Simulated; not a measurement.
**WH$_{2}$Cl$_{5}$F: molecular dynamics (part 1 of 3)**

The run: molecular dynamics of WH$_{2}$Cl$_{5}$F. Method and program: RKS PBE/def2-SVP.

It belongs to a series of runs on one base structure; here: dynamics from the highest image of the converged band.

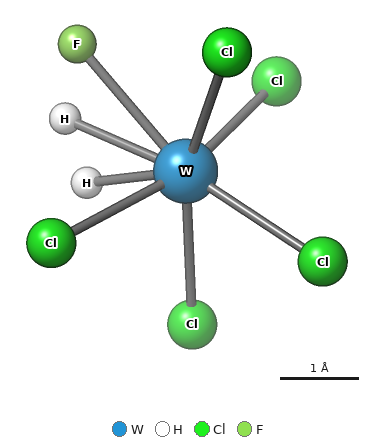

**Figure 1.** The input geometry (ball-and-stick view, seen at a tilt). Sticks mark near contacts. Bond lengths as drawn: Cl–W 2.30 to 2.41 Å, F–W 2.16 Å and H–W 1.89 to 2.01 Å.

Input:
```yaml
crystal:
  periodic: [false, false, false]
  atoms:
    - { symbol: W, position_ang: [0.154131, 0.26475, -0.08746] }
    - { symbol: H, position_ang: [0.52799, -0.503525, 1.603075] }
    - { symbol: Cl, position_ang: [2.443331, 0.099916, -0.297191] }
    - { symbol: Cl, position_ang: [0.090813, 2.393357, -1.020958] }
    - { symbol: Cl, position_ang: [-1.953147, 0.454926, 0.822049] }
    - { symbol: Cl, position_ang: [-0.001663, -2.12947, 0.108539] }
    - { symbol: Cl, position_ang: [-0.436631, -0.338722, -2.24714] }
    - { symbol: F, position_ang: [0.670069, 1.626166, 1.506987] }
    - { symbol: H, position_ang: [0.663107, 0.380702, 1.849] }
basis:
  gaussian: { orbitals: def2-SVP }
hamiltonian:
  xc: pbe
md:
  timestep: 0.5
  n_steps: 200
  ensemble: nve
  temperature: 100.0
  initial_velocities: maxwell_boltzmann
  seed: 8806
```

Hardware: 4 threads of Arm Neoverse V2, 24 GiB of memory available, shared host.

Run as:
```bash
dft run input.yaml --threads 4 --pin off --max-ram 5120MiB --backend cpu --events-out ev --progress --plain --runs-dir out
```

The program's output:
```
Engine: dft, aarch64-unknown-linux-gnu
Functional definition: PBE
  parameter kappa = 0.804
  parameter beta = 0.06672455060314922
  exchange = pbe_x(kappa = kappa, mu = beta*pi^2/3)
  correlation = pbe_c(beta = beta)
1546 factors; their error is unknown
mean field evaluation 1: about -67139.2836 eV, gradient 4.9e1 eV
mean field evaluation 2: about -66864.7596 eV, gradient 3.2e2 eV
mean field evaluation 4: about -67140.4914 eV, gradient 4.4e1 eV
mean field evaluation 8: about -67144.5600 eV, gradient 5.8e-1 eV
mean field evaluation 16: about -67144.4604 eV, gradient 8.9e-4 eV
mean field -67144.46042229 eV, -2467.5134083693 hartree, gradient 6.4e-5 eV, S^2 0.000000; 1 other end points of the search recorded, 0 dependent functions left out
the calculation of the forces begins
reference -67144.46049539 eV, -2467.5134110557 hartree; 55, 55 occupied and 91, 91 virtual orbitals, 1546 factors
md step     0: t =     0.00 fs  T =   100.0 K  F+E_penalty+E_count = -67144.46042229 eV  E_kin = 0.090482 eV  conserved = -67144.36994029 eV  (49 SCF iters)
these checks for a lower state are left out or cut short: starts, cluster_reference, orbital_swaps, neighbouring_geometries, increment
1546 factors; their error is unknown
mean field evaluation 32: about -67144.4595 eV, gradient 2.2e-5 eV
mean field -67144.45947391 eV, -2467.5133735171 hartree, gradient 2.2e-5 eV, S^2 0.000000; 0 other end points of the search recorded, 0 dependent functions left out
the calculation of the forces begins
reference -67144.45954701 eV, -2467.5133762032 hartree; 55, 55 occupied and 91, 91 virtual orbitals, 1546 factors
md step     1: t =     0.50 fs  T =    99.0 K  F+E_penalty+E_count = -67144.45947391 eV  E_kin = 0.089537 eV  conserved = -67144.36993669 eV  (35 SCF iters)
[... from here on the SCF iterations and repeated set-up lines of each step are left out, up to the last step ...]
md step     2: t =     1.00 fs  T =    96.1 K  F+E_penalty+E_count = -67144.45683432 eV  E_kin = 0.086919 eV  conserved = -67144.36991526 eV  (35 SCF iters)
md step     3: t =     1.50 fs  T =    91.7 K  F+E_penalty+E_count = -67144.45286476 eV  E_kin = 0.082986 eV  conserved = -67144.36987826 eV  (35 SCF iters)
md step     4: t =     2.00 fs  T =    86.6 K  F+E_penalty+E_count = -67144.44816333 eV  E_kin = 0.078331 eV  conserved = -67144.36983238 eV  (35 SCF iters)
md step     5: t =     2.50 fs  T =    81.4 K  F+E_penalty+E_count = -67144.44345830 eV  E_kin = 0.073670 eV  conserved = -67144.36978812 eV  (35 SCF iters)
md step     6: t =     3.00 fs  T =    77.0 K  F+E_penalty+E_count = -67144.43944733 eV  E_kin = 0.069691 eV  conserved = -67144.36975638 eV  (35 SCF iters)
md step     7: t =     3.50 fs  T =    73.9 K  F+E_penalty+E_count = -67144.43662912 eV  E_kin = 0.066884 eV  conserved = -67144.36974493 eV  (35 SCF iters)
md step     8: t =     4.00 fs  T =    72.3 K  F+E_penalty+E_count = -67144.43518498 eV  E_kin = 0.065430 eV  conserved = -67144.36975527 eV  (35 SCF iters)
md step     9: t =     4.50 fs  T =    72.0 K  F+E_penalty+E_count = -67144.43495533 eV  E_kin = 0.065173 eV  conserved = -67144.36978226 eV  (35 SCF iters)
md step    10: t =     5.00 fs  T =    72.6 K  F+E_penalty+E_count = -67144.43551693 eV  E_kin = 0.065700 eV  conserved = -67144.36981659 eV  (35 SCF iters)
md step    11: t =     5.50 fs  T =    73.5 K  F+E_penalty+E_count = -67144.43632501 eV  E_kin = 0.066477 eV  conserved = -67144.36984850 eV  (35 SCF iters)
md step    12: t =     6.00 fs  T =    74.0 K  F+E_penalty+E_count = -67144.43686407 eV  E_kin = 0.066993 eV  conserved = -67144.36987095 eV  (35 SCF iters)
md step    13: t =     6.50 fs  T =    73.9 K  F+E_penalty+E_count = -67144.43675979 eV  E_kin = 0.066879 eV  conserved = -67144.36988093 eV  (35 SCF iters)
md step    14: t =     7.00 fs  T =    72.9 K  F+E_penalty+E_count = -67144.43583064 eV  E_kin = 0.065952 eV  conserved = -67144.36987905 eV  (36 SCF iters)
md step    15: t =     7.50 fs  T =    71.0 K  F+E_penalty+E_count = -67144.43408366 eV  E_kin = 0.064216 eV  conserved = -67144.36986815 eV  (36 SCF iters)
md step    16: t =     8.00 fs  T =    68.3 K  F+E_penalty+E_count = -67144.43167374 eV  E_kin = 0.061822 eV  conserved = -67144.36985158 eV  (36 SCF iters)
md step    17: t =     8.50 fs  T =    65.2 K  F+E_penalty+E_count = -67144.42884872 eV  E_kin = 0.059016 eV  conserved = -67144.36983310 eV  (36 SCF iters)
md step    18: t =     9.00 fs  T =    62.0 K  F+E_penalty+E_count = -67144.42589341 eV  E_kin = 0.056078 eV  conserved = -67144.36981545 eV  (36 SCF iters)
md step    19: t =     9.50 fs  T =    58.9 K  F+E_penalty+E_count = -67144.42308391 eV  E_kin = 0.053283 eV  conserved = -67144.36980070 eV  (37 SCF iters)
md step    20: t =    10.00 fs  T =    56.2 K  F+E_penalty+E_count = -67144.42065267 eV  E_kin = 0.050863 eV  conserved = -67144.36978984 eV  (36 SCF iters)
md step    21: t =    10.50 fs  T =    54.1 K  F+E_penalty+E_count = -67144.41876659 eV  E_kin = 0.048982 eV  conserved = -67144.36978440 eV  (36 SCF iters)
md step    22: t =    11.00 fs  T =    52.7 K  F+E_penalty+E_count = -67144.41751078 eV  E_kin = 0.047727 eV  conserved = -67144.36978415 eV  (36 SCF iters)
md step    23: t =    11.50 fs  T =    52.0 K  F+E_penalty+E_count = -67144.41688491 eV  E_kin = 0.047096 eV  conserved = -67144.36978906 eV  (35 SCF iters)
md step    24: t =    12.00 fs  T =    52.0 K  F+E_penalty+E_count = -67144.41680511 eV  E_kin = 0.047006 eV  conserved = -67144.36979891 eV  (35 SCF iters)
md step    25: t =    12.50 fs  T =    52.3 K  F+E_penalty+E_count = -67144.41711367 eV  E_kin = 0.047301 eV  conserved = -67144.36981225 eV  (35 SCF iters)
md step    26: t =    13.00 fs  T =    52.8 K  F+E_penalty+E_count = -67144.41759982 eV  E_kin = 0.047773 eV  conserved = -67144.36982726 eV  (35 SCF iters)
md step    27: t =    13.50 fs  T =    53.3 K  F+E_penalty+E_count = -67144.41802961 eV  E_kin = 0.048188 eV  conserved = -67144.36984137 eV  (50 SCF iters)
md step    28: t =    14.00 fs  T =    53.4 K  F+E_penalty+E_count = -67144.41818519 eV  E_kin = 0.048334 eV  conserved = -67144.36985102 eV  (35 SCF iters)
md step    29: t =    14.50 fs  T =    53.1 K  F+E_penalty+E_count = -67144.41791353 eV  E_kin = 0.048059 eV  conserved = -67144.36985474 eV  (35 SCF iters)
md step    30: t =    15.00 fs  T =    52.3 K  F+E_penalty+E_count = -67144.41716714 eV  E_kin = 0.047318 eV  conserved = -67144.36984963 eV  (35 SCF iters)
md step    31: t =    15.50 fs  T =    51.1 K  F+E_penalty+E_count = -67144.41603889 eV  E_kin = 0.046204 eV  conserved = -67144.36983523 eV  (35 SCF iters)
md step    32: t =    16.00 fs  T =    49.7 K  F+E_penalty+E_count = -67144.41476630 eV  E_kin = 0.044953 eV  conserved = -67144.36981352 eV  (35 SCF iters)
md step    33: t =    16.50 fs  T =    48.5 K  F+E_penalty+E_count = -67144.41369811 eV  E_kin = 0.043909 eV  conserved = -67144.36978913 eV  (35 SCF iters)
md step    34: t =    17.00 fs  T =    48.0 K  F+E_penalty+E_count = -67144.41322145 eV  E_kin = 0.043453 eV  conserved = -67144.36976860 eV  (36 SCF iters)
md step    35: t =    17.50 fs  T =    48.5 K  F+E_penalty+E_count = -67144.41366299 eV  E_kin = 0.043905 eV  conserved = -67144.36975771 eV  (35 SCF iters)
md step    36: t =    18.00 fs  T =    50.2 K  F+E_penalty+E_count = -67144.41519630 eV  E_kin = 0.045436 eV  conserved = -67144.36976023 eV  (35 SCF iters)
md step    37: t =    18.50 fs  T =    53.1 K  F+E_penalty+E_count = -67144.41778661 eV  E_kin = 0.048010 eV  conserved = -67144.36977644 eV  (35 SCF iters)
md step    38: t =    19.00 fs  T =    56.8 K  F+E_penalty+E_count = -67144.42119384 eV  E_kin = 0.051393 eV  conserved = -67144.36980057 eV  (35 SCF iters)
md step    39: t =    19.50 fs  T =    61.0 K  F+E_penalty+E_count = -67144.42504186 eV  E_kin = 0.055216 eV  conserved = -67144.36982635 eV  (35 SCF iters)
md step    40: t =    20.00 fs  T =    65.3 K  F+E_penalty+E_count = -67144.42891770 eV  E_kin = 0.059070 eV  conserved = -67144.36984762 eV  (35 SCF iters)
md step    41: t =    20.50 fs  T =    69.2 K  F+E_penalty+E_count = -67144.43247329 eV  E_kin = 0.062613 eV  conserved = -67144.36986019 eV  (35 SCF iters)
md step    42: t =    21.00 fs  T =    72.5 K  F+E_penalty+E_count = -67144.43549713 eV  E_kin = 0.065636 eV  conserved = -67144.36986121 eV  (35 SCF iters)
md step    43: t =    21.50 fs  T =    75.3 K  F+E_penalty+E_count = -67144.43794779 eV  E_kin = 0.068095 eV  conserved = -67144.36985241 eV  (35 SCF iters)
md step    44: t =    22.00 fs  T =    77.5 K  F+E_penalty+E_count = -67144.43994047 eV  E_kin = 0.070104 eV  conserved = -67144.36983669 eV  (35 SCF iters)
md step    45: t =    22.50 fs  T =    79.5 K  F+E_penalty+E_count = -67144.44170705 eV  E_kin = 0.071890 eV  conserved = -67144.36981710 eV  (35 SCF iters)
md step    46: t =    23.00 fs  T =    81.5 K  F+E_penalty+E_count = -67144.44354573 eV  E_kin = 0.073747 eV  conserved = -67144.36979862 eV  (35 SCF iters)
md step    47: t =    23.50 fs  T =    84.0 K  F+E_penalty+E_count = -67144.44576343 eV  E_kin = 0.075980 eV  conserved = -67144.36978349 eV  (35 SCF iters)
md step    48: t =    24.00 fs  T =    87.2 K  F+E_penalty+E_count = -67144.44863327 eV  E_kin = 0.078860 eV  conserved = -67144.36977366 eV  (34 SCF iters)
md step    49: t =    24.50 fs  T =    91.3 K  F+E_penalty+E_count = -67144.45236213 eV  E_kin = 0.082592 eV  conserved = -67144.36976965 eV  (34 SCF iters)
md step    50: t =    25.00 fs  T =    96.5 K  F+E_penalty+E_count = -67144.45707539 eV  E_kin = 0.087304 eV  conserved = -67144.36977179 eV  (34 SCF iters)
md step    51: t =    25.50 fs  T =   102.8 K  F+E_penalty+E_count = -67144.46281260 eV  E_kin = 0.093034 eV  conserved = -67144.36977841 eV  (34 SCF iters)
md step    52: t =    26.00 fs  T =   110.2 K  F+E_penalty+E_count = -67144.46953985 eV  E_kin = 0.099750 eV  conserved = -67144.36979008 eV  (34 SCF iters)
md step    53: t =    26.50 fs  T =   118.6 K  F+E_penalty+E_count = -67144.47715684 eV  E_kin = 0.107353 eV  conserved = -67144.36980432 eV  (35 SCF iters)
md step    54: t =    27.00 fs  T =   127.9 K  F+E_penalty+E_count = -67144.48551042 eV  E_kin = 0.115689 eV  conserved = -67144.36982136 eV  (35 SCF iters)
md step    55: t =    27.50 fs  T =   137.6 K  F+E_penalty+E_count = -67144.49438873 eV  E_kin = 0.124546 eV  conserved = -67144.36984243 eV  (35 SCF iters)
md step    56: t =    28.00 fs  T =   147.7 K  F+E_penalty+E_count = -67144.50350145 eV  E_kin = 0.133632 eV  conserved = -67144.36986950 eV  (62 SCF iters)
md step    57: t =    28.50 fs  T =   157.5 K  F+E_penalty+E_count = -67144.51245244 eV  E_kin = 0.142549 eV  conserved = -67144.36990385 eV  (36 SCF iters)
md step    58: t =    29.00 fs  T =   166.6 K  F+E_penalty+E_count = -67144.52072656 eV  E_kin = 0.150782 eV  conserved = -67144.36994410 eV  (36 SCF iters)
md step    59: t =    29.50 fs  T =   174.3 K  F+E_penalty+E_count = -67144.52772027 eV  E_kin = 0.157736 eV  conserved = -67144.36998467 eV  (36 SCF iters)
md step    60: t =    30.00 fs  T =   179.9 K  F+E_penalty+E_count = -67144.53283661 eV  E_kin = 0.162821 eV  conserved = -67144.37001543 eV  (36 SCF iters)
md step    61: t =    30.50 fs  T =   183.0 K  F+E_penalty+E_count = -67144.53564200 eV  E_kin = 0.165617 eV  conserved = -67144.37002490 eV  (34 SCF iters)
md step    62: t =    31.00 fs  T =   183.5 K  F+E_penalty+E_count = -67144.53604306 eV  E_kin = 0.166039 eV  conserved = -67144.37000372 eV  (35 SCF iters)
md step    63: t =    31.50 fs  T =   181.8 K  F+E_penalty+E_count = -67144.53442272 eV  E_kin = 0.164473 eV  conserved = -67144.36995012 eV  (35 SCF iters)
md step    64: t =    32.00 fs  T =   178.8 K  F+E_penalty+E_count = -67144.53166756 eV  E_kin = 0.161797 eV  conserved = -67144.36987099 eV  (35 SCF iters)
md step    65: t =    32.50 fs  T =   176.0 K  F+E_penalty+E_count = -67144.52905444 eV  E_kin = 0.159273 eV  conserved = -67144.36978193 eV  (35 SCF iters)
md step    66: t =    33.00 fs  T =   175.0 K  F+E_penalty+E_count = -67144.52800360 eV  E_kin = 0.158300 eV  conserved = -67144.36970364 eV  (34 SCF iters)
md step    67: t =    33.50 fs  T =   176.9 K  F+E_penalty+E_count = -67144.52975492 eV  E_kin = 0.160099 eV  conserved = -67144.36965616 eV  (33 SCF iters)
md step    68: t =    34.00 fs  T =   182.8 K  F+E_penalty+E_count = -67144.53505450 eV  E_kin = 0.165401 eV  conserved = -67144.36965366 eV  (33 SCF iters)
md step    69: t =    34.50 fs  T =   192.6 K  F+E_penalty+E_count = -67144.54393998 eV  E_kin = 0.174241 eV  conserved = -67144.36969883 eV  (33 SCF iters)
md step    70: t =    35.00 fs  T =   205.5 K  F+E_penalty+E_count = -67144.55569689 eV  E_kin = 0.185915 eV  conserved = -67144.36978212 eV  (33 SCF iters)
md step    71: t =    35.50 fs  T =   220.1 K  F+E_penalty+E_count = -67144.56900909 eV  E_kin = 0.199126 eV  conserved = -67144.36988272 eV  (33 SCF iters)
md step    72: t =    36.00 fs  T =   234.6 K  F+E_penalty+E_count = -67144.58228026 eV  E_kin = 0.212306 eV  conserved = -67144.36997441 eV  (34 SCF iters)
md step    73: t =    36.50 fs  T =   247.6 K  F+E_penalty+E_count = -67144.59404444 eV  E_kin = 0.224012 eV  conserved = -67144.37003249 eV  (34 SCF iters)
md step    74: t =    37.00 fs  T =   257.8 K  F+E_penalty+E_count = -67144.60334565 eV  E_kin = 0.233302 eV  conserved = -67144.37004339 eV  (33 SCF iters)
md step    75: t =    37.50 fs  T =   265.2 K  F+E_penalty+E_count = -67144.60994566 eV  E_kin = 0.239934 eV  conserved = -67144.37001154 eV  (33 SCF iters)
md step    76: t =    38.00 fs  T =   270.0 K  F+E_penalty+E_count = -67144.61426077 eV  E_kin = 0.244303 eV  conserved = -67144.36995807 eV  (33 SCF iters)
md step    77: t =    38.50 fs  T =   273.1 K  F+E_penalty+E_count = -67144.61704415 eV  E_kin = 0.247133 eV  conserved = -67144.36991155 eV  (33 SCF iters)
md step    78: t =    39.00 fs  T =   275.3 K  F+E_penalty+E_count = -67144.61896785 eV  E_kin = 0.249076 eV  conserved = -67144.36989140 eV  (33 SCF iters)
md step    79: t =    39.50 fs  T =   276.8 K  F+E_penalty+E_count = -67144.62034093 eV  E_kin = 0.250445 eV  conserved = -67144.36989617 eV  (33 SCF iters)
md step    80: t =    40.00 fs  T =   277.6 K  F+E_penalty+E_count = -67144.62112469 eV  E_kin = 0.251217 eV  conserved = -67144.36990776 eV  (34 SCF iters)
md step    81: t =    40.50 fs  T =   277.7 K  F+E_penalty+E_count = -67144.62120465 eV  E_kin = 0.251301 eV  conserved = -67144.36990323 eV  (34 SCF iters)
md step    82: t =    41.00 fs  T =   277.2 K  F+E_penalty+E_count = -67144.62072725 eV  E_kin = 0.250857 eV  conserved = -67144.36986989 eV  (34 SCF iters)
md step    83: t =    41.50 fs  T =   276.8 K  F+E_penalty+E_count = -67144.62028514 eV  E_kin = 0.250473 eV  conserved = -67144.36981172 eV  (34 SCF iters)
md step    84: t =    42.00 fs  T =   277.5 K  F+E_penalty+E_count = -67144.62085259 eV  E_kin = 0.251107 eV  conserved = -67144.36974573 eV  (34 SCF iters)
md step    85: t =    42.50 fs  T =   280.5 K  F+E_penalty+E_count = -67144.62351443 eV  E_kin = 0.253820 eV  conserved = -67144.36969443 eV  (34 SCF iters)
md step    86: t =    43.00 fs  T =   286.7 K  F+E_penalty+E_count = -67144.62910829 eV  E_kin = 0.259430 eV  conserved = -67144.36967782 eV  (34 SCF iters)
md step    87: t =    43.50 fs  T =   296.4 K  F+E_penalty+E_count = -67144.63790959 eV  E_kin = 0.268203 eV  conserved = -67144.36970669 eV  (34 SCF iters)
md step    88: t =    44.00 fs  T =   309.1 K  F+E_penalty+E_count = -67144.64946180 eV  E_kin = 0.279682 eV  conserved = -67144.36977973 eV  (33 SCF iters)
md step    89: t =    44.50 fs  T =   323.5 K  F+E_penalty+E_count = -67144.66260894 eV  E_kin = 0.292728 eV  conserved = -67144.36988070 eV  (33 SCF iters)
md step    90: t =    45.00 fs  T =   337.9 K  F+E_penalty+E_count = -67144.67575254 eV  E_kin = 0.305769 eV  conserved = -67144.36998307 eV  (34 SCF iters)
md step    91: t =    45.50 fs  T =   350.6 K  F+E_penalty+E_count = -67144.68727917 eV  E_kin = 0.317223 eV  conserved = -67144.37005633 eV  (33 SCF iters)
md step    92: t =    46.00 fs  T =   360.2 K  F+E_penalty+E_count = -67144.69603506 eV  E_kin = 0.325955 eV  conserved = -67144.37008029 eV  (33 SCF iters)
md step    93: t =    46.50 fs  T =   366.5 K  F+E_penalty+E_count = -67144.70164143 eV  E_kin = 0.331585 eV  conserved = -67144.37005621 eV  (62 SCF iters)
md step    94: t =    47.00 fs  T =   369.6 K  F+E_penalty+E_count = -67144.70447169 eV  E_kin = 0.334463 eV  conserved = -67144.37000883 eV  (33 SCF iters)
md step    95: t =    47.50 fs  T =   370.6 K  F+E_penalty+E_count = -67144.70527128 eV  E_kin = 0.335299 eV  conserved = -67144.36997244 eV  (34 SCF iters)
md step    96: t =    48.00 fs  T =   369.9 K  F+E_penalty+E_count = -67144.70464867 eV  E_kin = 0.334684 eV  conserved = -67144.36996498 eV  (34 SCF iters)
md step    97: t =    48.50 fs  T =   367.8 K  F+E_penalty+E_count = -67144.70280358 eV  E_kin = 0.332829 eV  conserved = -67144.36997468 eV  (34 SCF iters)
md step    98: t =    49.00 fs  T =   364.4 K  F+E_penalty+E_count = -67144.69969275 eV  E_kin = 0.329722 eV  conserved = -67144.36997032 eV  (34 SCF iters)
md step    99: t =    49.50 fs  T =   359.8 K  F+E_penalty+E_count = -67144.69548690 eV  E_kin = 0.325561 eV  conserved = -67144.36992631 eV  (34 SCF iters)
md step   100: t =    50.00 fs  T =   354.9 K  F+E_penalty+E_count = -67144.69094573 eV  E_kin = 0.321103 eV  conserved = -67144.36984280 eV  (34 SCF iters)
md step   101: t =    50.50 fs  T =   351.1 K  F+E_penalty+E_count = -67144.68741579 eV  E_kin = 0.317670 eV  conserved = -67144.36974617 eV  (34 SCF iters)
md step   102: t =    51.00 fs  T =   350.1 K  F+E_penalty+E_count = -67144.68643348 eV  E_kin = 0.316759 eV  conserved = -67144.36967406 eV  (34 SCF iters)
md step   103: t =    51.50 fs  T =   353.1 K  F+E_penalty+E_count = -67144.68914724 eV  E_kin = 0.319490 eV  conserved = -67144.36965739 eV  (35 SCF iters)
md step   104: t =    52.00 fs  T =   360.4 K  F+E_penalty+E_count = -67144.69583025 eV  E_kin = 0.326121 eV  conserved = -67144.36970876 eV  (34 SCF iters)
md step   105: t =    52.50 fs  T =   371.2 K  F+E_penalty+E_count = -67144.70567245 eV  E_kin = 0.335853 eV  conserved = -67144.36981939 eV  (36 SCF iters)
md step   106: t =    53.00 fs  T =   383.4 K  F+E_penalty+E_count = -67144.71691490 eV  E_kin = 0.346953 eV  conserved = -67144.36996182 eV  (35 SCF iters)
md step   107: t =    53.50 fs  T =   394.8 K  F+E_penalty+E_count = -67144.72728659 eV  E_kin = 0.357190 eV  conserved = -67144.37009617 eV  (34 SCF iters)
```

Time and hardware: the PBE/def2-SVP dynamics run behind this (9 atoms in its input) took 7.3 min (wall time) on 4 threads of Arm Neoverse V2. The machine was shared with other jobs. The program was a development build.
